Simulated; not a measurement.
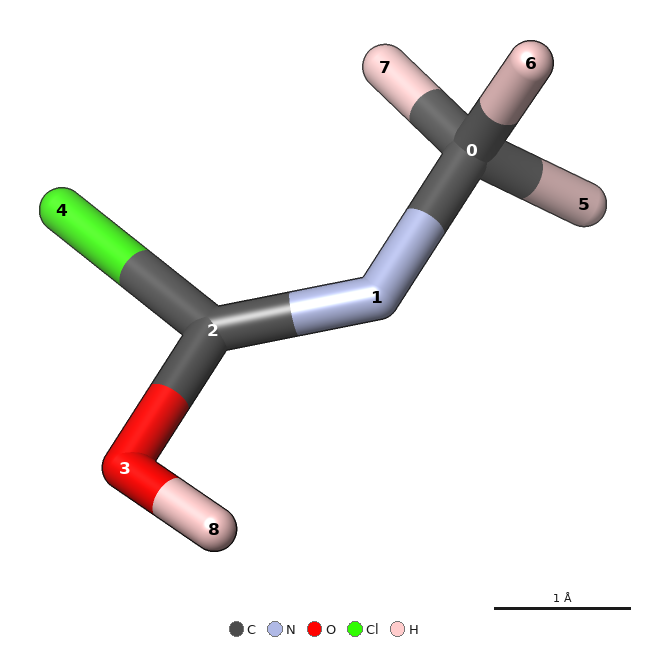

Starting geometry of the run. Atoms are numbered from 0, in the order of the input.

The calculation was set up as follows.

```yaml
crystal:
  periodic: [false, false, false]
  atoms:
    - {symbol: C, position_ang: [0.975474, 0.468281, 0.807486]}
    - {symbol: N, position_ang: [0.305845, -0.486233, -0.026752]}
    - {symbol: C, position_ang: [-0.774009, -0.262136, -0.602975]}
    - {symbol: O, position_ang: [-1.395914, -1.152126, -1.379899]}
    - {symbol: Cl, position_ang: [-1.711399, 1.205589, -0.546797]}
    - {symbol: H, position_ang: [1.971134, 0.663563, 0.401387]}
    - {symbol: H, position_ang: [1.112986, 0.039822, 1.803315]}
    - {symbol: H, position_ang: [0.439503, 1.417822, 0.901528]}
    - {symbol: H, position_ang: [-0.835119, -1.940882, -1.374394]}
basis:
  gaussian: {orbitals: "6-31G*"}
hamiltonian: {xc: {name: revPBE}}
md: {timestep: 1 fs, n_steps: 30, ensemble: nvt_langevin, temperature: 300, initial_velocities: maxwell_boltzmann, friction: 0.01, seed: 153}
```

It was started with:

```sh
dft run in.yaml --threads 2 --pin off --events-out ev --progress --plain --max-ram 4352MiB
```

Output (its end):

```
mean field -18193.94284151 eV, -668.6150671282 hartree, gradient 1.6e-5 eV, S^2 0.000000; 0 other end points of the search recorded, 0 dependent functions left out
the calculation of the forces begins
reference -18193.94287027 eV, -668.6150681850 hartree; 24, 24 occupied and 63, 63 virtual orbitals, 1048 factors
1048 factors; their error is unknown
mean field -18193.94284151 eV, -668.6150671282 hartree, gradient 1.6e-5 eV, S^2 0.000000; 1 other end points of the search recorded, 0 dependent functions left out
the calculation of the forces begins
reference -18193.94287027 eV, -668.6150681850 hartree; 24, 24 occupied and 63, 63 virtual orbitals, 1048 factors
md step    30: t =    30.00 fs  T =   220.3 K  F+E_penalty+E_count = -18193.94284151 eV  E_kin = 0.256291 eV  (52 SCF iters)
Total energy: -18193.94287027 eV, -668.6150681850 hartree
Atom 0 at     1.102640     0.401501     0.784318 Å, force    -0.877139    -0.450210    -2.152513 eV/Å
Atom 1 at     0.351333    -0.514554    -0.138500 Å, force     0.109194     0.550836     0.439557 eV/Å
Atom 2 at    -0.778279    -0.259189    -0.647690 Å, force    -0.170295    -0.602633    -0.262899 eV/Å
Atom 3 at    -1.467301    -1.136587    -1.449367 Å, force    -0.262840     0.516808     0.086648 eV/Å
Atom 4 at    -1.824741     1.251104    -0.489794 Å, force     0.501765    -0.566893    -0.016826 eV/Å
Atom 5 at     1.929769     0.833449     0.172772 Å, force    -0.087029    -0.130789     0.588404 eV/Å
Atom 6 at     1.437801    -0.216671     1.594563 Å, force     0.653827    -0.349991     0.726156 eV/Å
Atom 7 at     0.441797     1.182193     1.146255 Å, force    -0.175046     0.603178     0.298085 eV/Å
Atom 8 at    -0.996136    -2.003037    -1.499369 Å, force     0.307562     0.429693     0.293389 eV/Å
Dipole moment:     0.316726    -0.223486     0.118753 e Å
```

Self-consistency was reached.

Timing: the run behind this (9 atoms in its input) took 46 s (wall time) on 2 threads of Arm Neoverse V2. The host was shared, and the program was a development build.
